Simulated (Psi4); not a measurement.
# Geometry relaxation, with input and output: MgBr (part 1 of 3)

MgBr, multiplicity 2, SMILES [Mg][Br], computed with B97-3c/def2-mTZVP, UKS (Psi4 1.11).

The geometry comes from this level: PBE0-D4/def2-TZVP.

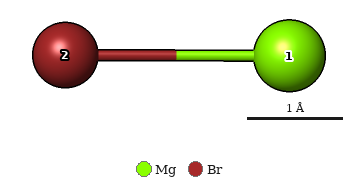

Figure 1. The structure as given in the input (ball-and-stick view, seen on its broad side; atoms are numbered from 1 in the order of the input). Sticks mark near contacts. Bond lengths as drawn: Br–Mg 2.37 Å.

### Input file (run.py)
```python
import psi4

psi4.set_memory(1600000000)
psi4.set_num_threads(1)
psi4.core.set_output_file('brmg.out', False)

with open('brmg.xyz') as f:
    atoms = ''.join(f.readlines()[2:])
molecule = psi4.geometry('0 2\n' + atoms + '')

psi4.set_options({
    'reference': 'uks',
    'geom_maxiter': 60,
})

E, wfn = psi4.optimize("b97-3c", return_wfn=True)
print(f'b97-3c energy: {E:.10f} Eh')
print(molecule.to_string(dtype='xyz', units='Angstrom'))
```

### File brmg.xyz
```
2
BrMg
Mg    -0.994600     0.306400    -0.519100
Br     1.024100    -0.366500     0.523200
```

Run on 1 thread of Intel Xeon (Granite Rapids), 64 GiB of memory available, shared host.

Launch command:
```bash
python run.py
```

### What the program printed
```
gradient() will perform analytic gradient computation.

   => Loading Basis Set <=

    Name: DEF2-MTZVP
    Role: ORBITAL
    Keyword: BASIS

   => B973C: Empirical Dispersion <=

        s6 =       1.000000
        s8 =       1.500000
        a1 =       0.370000
        a2 =       4.100000
        s9 =       1.000000

         ---------------------------------------------------------
                                   SCF
                              UKS Reference
                        1 Threads,   1525 MiB Core
         ---------------------------------------------------------

  ==> Geometry <==

    Molecular point group: c2v
    Full point group: C_inf_v

    Geometry (in Angstrom), charge = 0, multiplicity = 2:

       Center              X                  Y                   Z               Mass
    ------------   -----------------  -----------------  -----------------  -----------------
         MG           0.000000000000    -0.000000000000    -1.817177666000    23.985041697000
         BR           0.000000000000     0.000000000000     0.552280793227    78.918337600000

  Running in c2v symmetry.

  Rotational constants: A = ************  B =      0.16323  C =      0.16323 [cm^-1]
  Rotational constants: A = ************  B =   4893.61988  C =   4893.61988 [MHz]
  Nuclear repulsion =   93.799672923556727

  Charge       = 0
  Multiplicity = 2
  Electrons    = 47
  Nalpha       = 24
  Nbeta        = 23

  ==> Algorithm <==

  SCF Algorithm Type is DF.
  DIIS enabled.
  MOM disabled.
  Fractional occupation disabled.
  Guess Type is SAD.
  Energy threshold   = 1.00e-08
  Density threshold  = 1.00e-08
  Integral threshold = 1.00e-12

  ==> Primary Basis <==

  Basis Set: DEF2-MTZVP
    Blend: DEF2-MTZVP
    Number of shells: 22
    Number of basis functions: 50
    Number of Cartesian functions: 53
    Spherical Harmonics?: true
    Max angular momentum: 2

  ==> DFT Potential <==

   => LibXC <=

    Version 7.1.2

   => Composite Functional: B973C <=

    Deriv               =              1
    GGA                 =           TRUE
    Meta                =          FALSE

    Exchange Hybrid     =          FALSE
    MP2 Hybrid          =          FALSE

   => Exchange-Correlation Functionals <=

   => LibXC Density Thresholds  <==

    XC_GGA_XC_B97_3C:  1.00E-14

   => Molecular Quadrature <=

    Radial Scheme          =       TREUTLER
    Pruning Scheme         =           NONE
    Nuclear Scheme         =       TREUTLER

    Blocking Scheme        =         OCTREE
    BS radius alpha        =              1
    Pruning alpha          =              1
    Radial Points          =             75
    Spherical Points       =            302
    Total Points           =          42875
    Total Blocks           =            419
    Max Points             =            256
    Max Functions          =             49
    Weights Tolerance      =       1.00E-15

   => Loading Basis Set <=

    Name: (DEF2-MTZVP AUX)
    Role: JKFIT
    Keyword: DF_BASIS_SCF

  ==> Integral Setup <==

  DFHelper Memory: AOs need 0.009 GiB; user supplied 1.074 GiB.
  SCF_SUBTYPE=INCORE selected. In-core MEM_DF algorithm will be used.
  Using in-core AOs.

  ==> MemDFJK: Density-Fitted J/K Matrices <==

    J tasked:                   Yes
    K tasked:                    No
    wK tasked:                   No
    Memory [MiB]:              1099
    Algorithm:                 Core
    Schwarz Cutoff:           1E-12
    Mask sparsity (%):       2.8800
    Fitting Condition:        1E-10

   => Auxiliary Basis Set <=

  Basis Set: (DEF2-MTZVP AUX)
    Blend: DEF2-UNIVERSAL-JKFIT
    Number of shells: 94
    Number of basis functions: 378
    Number of Cartesian functions: 508
    Spherical Harmonics?: true
    Max angular momentum: 5

  Cached 100.0% of DFT collocation blocks in 0.044 [GiB].

  Minimum eigenvalue in the overlap matrix is 2.1882867598E-02.
  Reciprocal condition number of the overlap matrix is 6.4846295924E-03.
    Using symmetric orthogonalization.

  ==> Pre-Iterations <==

  SCF Guess: Superposition of Atomic Densities via on-the-fly atomic UHF (no occupation information).

   -------------------------
    Irrep   Nso     Nmo
   -------------------------
     A1        25      25
     A2         3       3
     B1        11      11
     B2        11      11
   -------------------------
    Total      50      50
   -------------------------

  ==> Iterations <==

                           Total Energy        Delta E     RMS |[F,P]|

   @DF-UKS iter SAD: -2773.22623004615070   -2.77323e+03   0.00000e+00
   @DF-UKS iter   1: -2774.56550202653170   -1.33927e+00   5.85498e-02 ADIIS/DIIS
   @DF-UKS iter   2: -2773.41650401206198    1.14900e+00   8.08946e-02 ADIIS/DIIS
   @DF-UKS iter   3: -2775.07646313805390   -1.65996e+00   1.81364e-02 ADIIS/DIIS
   @DF-UKS iter   4: -2775.11123989483485   -3.47768e-02   4.43486e-03 ADIIS/DIIS
   @DF-UKS iter   5: -2775.12363524121201   -1.23953e-02   9.64464e-04 ADIIS/DIIS
   @DF-UKS iter   6: -2775.12438477615387   -7.49535e-04   5.49409e-04 ADIIS/DIIS
   @DF-UKS iter   7: -2775.12456781365472   -1.83038e-04   2.60133e-04 ADIIS/DIIS
   @DF-UKS iter   8: -2775.12455888218892    8.93147e-06   3.37899e-04 ADIIS/DIIS
   @DF-UKS iter   9: -2775.12470159955683   -1.42717e-04   6.50580e-05 DIIS
   @DF-UKS iter  10: -2775.12470665973615   -5.06018e-06   1.10603e-05 DIIS
   @DF-UKS iter  11: -2775.12470680999695   -1.50261e-07   1.93039e-06 DIIS
   @DF-UKS iter  12: -2775.12470681533841   -5.34146e-09   6.13528e-08 DIIS
   @DF-UKS iter  13: -2775.12470681534251   -4.09273e-12   2.88879e-08 DIIS
   @DF-UKS iter  14: -2775.12470681534205    4.54747e-13   1.94129e-09 DIIS
  Energy and wave function converged.

  ==> Post-Iterations <==

   Electrons on quadrature grid:
      Nalpha   =   24.0000008474 ; deviation = 8.474e-07
      Nbeta    =   23.0000009110 ; deviation = 9.110e-07
      Ntotal   =   47.0000017585 ; deviation = 1.758e-06

   @Spin Contamination Metric:   2.735468927E-04
   @S^2 Expected:                7.500000000E-01
   @S^2 Observed:                7.502735469E-01
   @S   Expected:                5.000000000E-01
   @S   Observed:                5.000000000E-01

    Orbital Energies [Eh]
    ---------------------

    Alpha Occupied:

       1A1  -480.816634     2A1   -61.883353     3A1   -55.836291
       1B1   -55.834334     1B2   -55.834334     4A1   -46.230843
       5A1    -8.406496     6A1    -6.286826     2B1    -6.280507
       2B2    -6.280507     7A1    -2.992542     8A1    -2.493695
       3B1    -2.491917     3B2    -2.491917     1A2    -2.487107
       9A1    -2.487058     4B2    -1.782633     4B1    -1.782633
      10A1    -1.780701    11A1    -0.665442    12A1    -0.293229
       5B2    -0.240209     5B1    -0.240209    13A1    -0.168412

    Alpha Virtual:

       6B2     0.031800     6B1     0.031800    14A1     0.058740
      15A1     0.138727    16A1     0.246090     7B2     0.259578
       7B1     0.259578     2A2     0.463639    17A1     0.463642
       8B2     0.463990     8B1     0.463990    18A1     0.475825
      19A1     0.708842    20A1     1.444903     9B1     1.518589
       9B2     1.518589    10B1     1.589424    10B2     1.589424
      21A1     1.708980     3A2     2.578371    22A1     2.578482
      11B2     2.582071    11B1     2.582071    23A1     2.686073
      24A1     4.279117    25A1     6.919118

    Beta Occupied:

       1A1  -480.816109     2A1   -61.883089     3A1   -55.835434
       1B1   -55.834014     1B2   -55.834014     4A1   -46.228579
       5A1    -8.406080     6A1    -6.285855     2B1    -6.280194
       2B2    -6.280194     7A1    -2.991191     8A1    -2.492330
       3B1    -2.490815     3B2    -2.490815     1A2    -2.486748
       9A1    -2.486699     4B2    -1.781748     4B1    -1.781748
      10A1    -1.778687    11A1    -0.657824    12A1    -0.286285
       5B1    -0.237322     5B2    -0.237322

    Beta Virtual:

      13A1    -0.185507     6B1     0.038054     6B2     0.038054
      14A1     0.121774    15A1     0.132750    16A1     0.240034
       7B1     0.254541     7B2     0.254541     2A2     0.465800
      17A1     0.465803     8B2     0.471403     8B1     0.471403
      18A1     0.486997    19A1     0.711873    20A1     1.446054
       9B1     1.517873     9B2     1.517873    10B1     1.581686
      10B2     1.581686    21A1     1.703909     3A2     2.580872
      22A1     2.580985    11B2     2.589766    11B1     2.589766
      23A1     2.696187    24A1     4.284280    25A1     6.921069

    Final Occupation by Irrep:
             A1    A2    B1    B2
    DOCC [    12,    1,    5,    5 ]
    SOCC [     1,    0,    0,    0 ]
    NA   [    13,    1,    5,    5 ]
    NB   [    12,    1,    5,    5 ]

  @DF-UKS Final Energy: -2775.12470681534205

   => Energetics <=

    Nuclear Repulsion Energy =             93.7996729235567273
    One-Electron Energy =               -4051.8158664123361632
    Two-Electron Energy =                1291.6876098722013921
    DFT Exchange-Correlation Energy =    -108.7895840932361438
    Empirical Dispersion Energy =          -0.0065391055283284
    VV10 Nonlocal Energy =                  0.0000000000000000
    Total Energy =                      -2775.1247068153420514

  UHF NO Occupations:
  HONO-2 :    5 B2 1.9999705
  HONO-1 :   12 A1 1.9999512
  HONO-0 :   13 A1 1.0000000
  LUNO+0 :   14 A1 0.0000488
  LUNO+1 :    6 B2 0.0000295
  LUNO+2 :    6 B1 0.0000295
  LUNO+3 :   15 A1 0.0000197

Computation Completed

Properties will be evaluated at   0.000000,   0.000000,   0.000000 [a0]

Properties computed using the SCF density matrix

 Multipole Moments:

 ------------------------------------------------------------------------------------
     Multipole            Electronic (a.u.)      Nuclear  (a.u.)        Total (a.u.)
 ------------------------------------------------------------------------------------

 L = 1.  Multiply by 2.5417464519 to convert [e a0] to [Debye]
 Dipole X            :          0.0000000           -0.0000000           -0.0000000
 Dipole Y            :          0.0000000            0.0000000            0.0000000
 Dipole Z            :          3.0128034           -4.6795368           -1.6667334
 Magnitude           :                                                    1.6667334

 ------------------------------------------------------------------------------------

	total time  =          4 seconds =       0.07 minutes

         ------------------------------------------------------------
                                   SCF GRAD
         ------------------------------------------------------------

  ==> Geometry <==

    Molecular point group: c2v
    Full point group: C_inf_v

    Geometry (in Angstrom), charge = 0, multiplicity = 2:

       Center              X                  Y                   Z               Mass
    ------------   -----------------  -----------------  -----------------  -----------------
         MG          -0.000000000000     0.000000000000    -1.817177666000    23.985041697000
         BR           0.000000000000     0.000000000000     0.552280793227    78.918337600000

  Nuclear repulsion =   93.799672923556727

  ==> Basis Set <==

  Basis Set: DEF2-MTZVP
    Blend: DEF2-MTZVP
    Number of shells: 22
    Number of basis functions: 50
    Number of Cartesian functions: 53
    Spherical Harmonics?: true
    Max angular momentum: 2

  ==> DFJKGrad: Density-Fitted SCF Gradients <==

    Gradient:                    1
    J tasked:                  Yes
    K tasked:                   No
    wK tasked:                  No
    Integrals threads:           1
    Memory [MiB]:             1144
    Schwarz Cutoff:          1E-12
    Fitting Condition:       1E-10

   => Auxiliary Basis Set <=

  Basis Set: (DEF2-MTZVP AUX)
    Blend: DEF2-UNIVERSAL-JKFIT
    Number of shells: 94
    Number of basis functions: 378
    Number of Cartesian functions: 508
    Spherical Harmonics?: true
    Max angular momentum: 5

   => Molecular Quadrature <=

    Radial Scheme          =       TREUTLER
    Pruning Scheme         =           NONE
    Nuclear Scheme         =       TREUTLER

    Blocking Scheme        =         OCTREE
    BS radius alpha        =              1
    Pruning alpha          =              1
    Radial Points          =             75
    Spherical Points       =            302
    Total Points           =          42875
    Total Blocks           =            419
    Max Points             =            256
    Max Functions          =             49
    Weights Tolerance      =       1.00E-15

  -Total Gradient:
     Atom            X                  Y                   Z
    ------   -----------------  -----------------  -----------------
       1        0.000000000000     0.000000000000     0.008329751435
       2        0.000000000000     0.000000000000    -0.008484875890

	total time  =          0 seconds =       0.00 minutes

    			-----------------------------------------

    			 OPTKING 3.0: for geometry optimizations

    			        with contributions from

    			-----------------------------------------

	                            ===> Fragment 1 <==

	 Z (Atomic Numbers)          Masses                          Geom
	      12.000000            23.985042         -0.00000000  0.00000000 -3.43396811
	      35.000000            78.918338          0.00000000  0.00000000  1.04365944

	 - Coordinate -           - BOHR/RAD -       - ANG/DEG -
	 R(1,2)           =         4.477628           2.369458

	        --- Internal Coordinate Step in ANG or DEG, aJ/ANG or AJ/DEG ---
	-------------------------------------------------------------------------------
	           Coordinate      Previous         Force          Change          New
	           ----------      --------        ------          ------        ------
	               R(1,2)       2.36946        0.06927        0.03573       2.40519
	-------------------------------------------------------------------------------

	                                 ==> Convergence Check <==

	Measures of convergence in internal coordinates in au.

	Criteria marked as inactive (o), active & met (*), and active & unmet ( ).

	----------------------------------------------------------------------------------------------~
	   Step    Total Energy     Delta E     Max Force     RMS Force      Max Disp      RMS Disp   ~
	----------------------------------------------------------------------------------------------~
	  Convergence Criteria     1.00e-06 *    3.00e-04 *             o    1.20e-03 *             o~
	----------------------------------------------------------------------------------------------~
	     1   -2775.12470682   -2.78e+03      8.41e-03      8.41e-03 o    6.75e-02      6.75e-02 o  ~
	----------------------------------------------------------------------------------------------

Next Geometry in Ang
	Fragment 1 (Ang)
```

The Psi4 run behind this (2 atoms in its input) needed 12 s of wall time on one thread of Intel Xeon 6975P-C (Granite Rapids). The machine was shared with other jobs.
